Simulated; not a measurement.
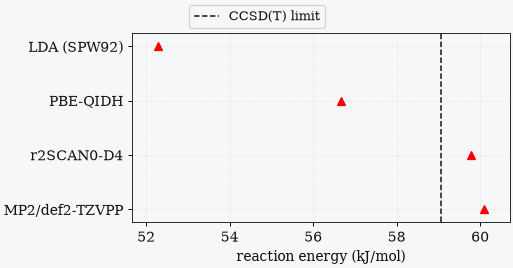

Electronic reaction energy of GeSiH₄OClF (F[SiH](Cl)[O][GeH3]) + HI (I) → SiHIClF (F[SiH](Cl)I) + GeH₄O ([OH][GeH3]) (SMILES in brackets) at several levels (functionals in def2-TZVPP unless a basis is named), isolated molecules at PBE0-D4 triple-zeta geometries, minima by their frequencies, no zero-point or thermal terms. The line is frozen-core CCSD(T) at the basis limit (MP2 extrapolated from triple and quadruple zeta, plus CCSD(T) less MP2 in a smaller set). PBE-QIDH holds a correlation term that converges slowly with the basis, so part of the distance to the limit is basis error. No dispersion term is added to PBE-QIDH. The distance of MP2/def2-TZVPP to the limit includes basis error. Core potentials past Kr. The limit lies 9.6 kJ/mol from CCSD(T)/def2-TZVPP, so the line itself is uncertain by a part of that.

**Which level comes closest to the line (CCSD(T) limit), and which misses most?**

Closest r2SCAN0-D4 (59.8 kJ/mol), against 59.1 kJ/mol; farthest LDA (SPW92) (52.3 kJ/mol).

**Give the values.**

| level | kJ/mol | less CCSD(T) limit |
| --- | --- | --- |
| LDA (SPW92) | 52.3 | −6.8 |
| PBE-QIDH | 56.7 | −2.4 |
| r2SCAN0-D4 | 59.8 | 0.7 |
| MP2/def2-TZVPP | 60.1 | 1.0 |
| CCSD(T) limit | 59.1 | 0.0 |

Note: no scalar relativity up to krypton; outer-core shells are correlated without core-valence functions, which makes the correlated values less sure; spin-orbit coupling is left out, and with I it can shift these values; one conformer of each flexible molecule.
